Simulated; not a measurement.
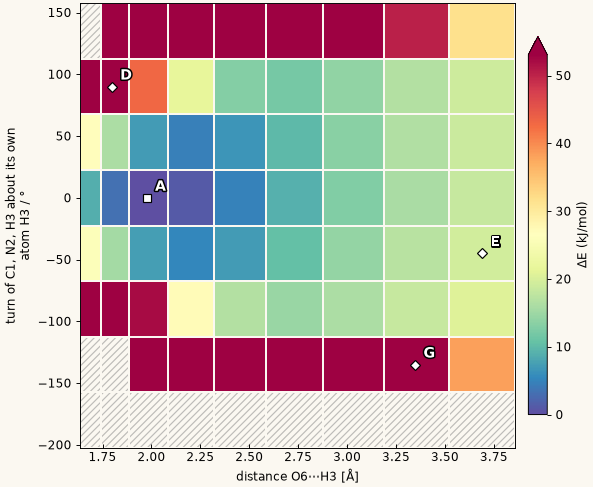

The pair CHN···CH₂O₂. The turn is about an axis along (0.89, 0.45, 0.00) in the frame of the relaxed pair, normal to the line between the partners. Coordinates scanned: (1) distance O6···H3; (2) turn of C1, N2, H3 about its own atom H3. The scan uses a 9 × 8 grid. At 12 points there is no value (left out of the scan, as a rule where atoms come close). Points are written as (first, second). Energies: kJ/mol, counted from the lowest grid point. Energies and slopes of some neighbouring points disagree (a jump in structure or state, or too coarse a mesh). Method: RKS BHLYP-D4/def2-SVPD.

The picture shows one coloured cell a grid point, one colour for all values above the top of the scale, hatched blanks where no value was computed, lettered points.

Q: Rank the lettered points by energy, lowest first.

A: A (0 kJ/mol), E (19 kJ/mol), G (63 kJ/mol), D (79 kJ/mol).

The run behind this (8 atoms in its input) took 12 min of wall time on one thread of Arm Neoverse V1. The host was shared, so the time is rough. The program was a development build.
